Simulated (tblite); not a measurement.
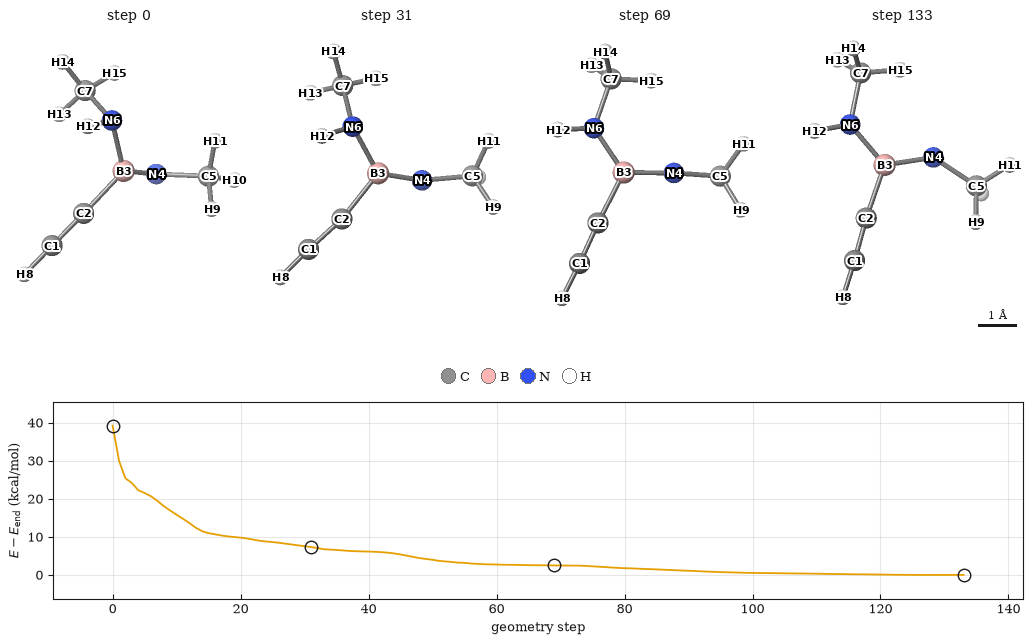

Frames of a relaxation of C$_{4}$H$_{8}$BN$_{2}$ (multiplicity 2), marked on the history of the run. The picture is a ball-and-stick view, seen at a tilt.

Theory: GFN2-xTB geometry optimisation, gas phase (tblite 0.8.0). 

Q: What happens along the run?

A: Over 133 geometry steps the energy falls by 39.2 kcal/mol. The atom that moves furthest after the best rigid fit is H12 (1.73 Å). By element the largest moves are H 1.73 Å, N 1.15 Å, C 0.89 Å, B 0.39 Å. Near-neighbour distances that change, for instance: B3–N4 1.539 → 1.373 Å, B3–N6 1.518 → 1.416 Å, N4–C5 1.473 → 1.391 Å, N6–H12 1.069 → 1.008 Å. Bond angles that change, for instance: B3–N4–C5 105.1° → 138.3°, B3–N6–C7 106.7° → 126.0°, B3–N6–H12 109.1° → 120.0°. Among other motions, groups turn about B3–N4 by about 110°, N4–C5 by about 80°. From step 0 to 31: N4 moves most (0.83 Å), energy −31.9 kcal/mol. From step 31 to 69: H atoms move most (0.95 Å), energy −4.83 kcal/mol. From step 69 to 133: H9 moves most (0.77 Å), energy −2.50 kcal/mol.

```tsv
step	E − E(0), kcal/mol
0	0.00
1	-9.21
2	-13.83
3	-15.05
4	-16.96
5	-17.70
6	-18.56
7	-19.76
8	-21.14
9	-22.30
10	-23.41
16	-28.55
23	-30.25
29	-31.45
36	-32.80
42	-33.24
49	-35.04
55	-36.04
62	-36.55
68	-36.70
75	-36.96
81	-37.50
88	-38.00
94	-38.42
101	-38.71
107	-38.83
114	-39.00
120	-39.12
127	-39.22
133	-39.22
```

The GFN2-xTB geometry optimisation behind this (15 atoms in its input) took 1.2 s on one thread of Arm Neoverse N1, with a peak memory of 0.18 GiB. The host was shared with other jobs.
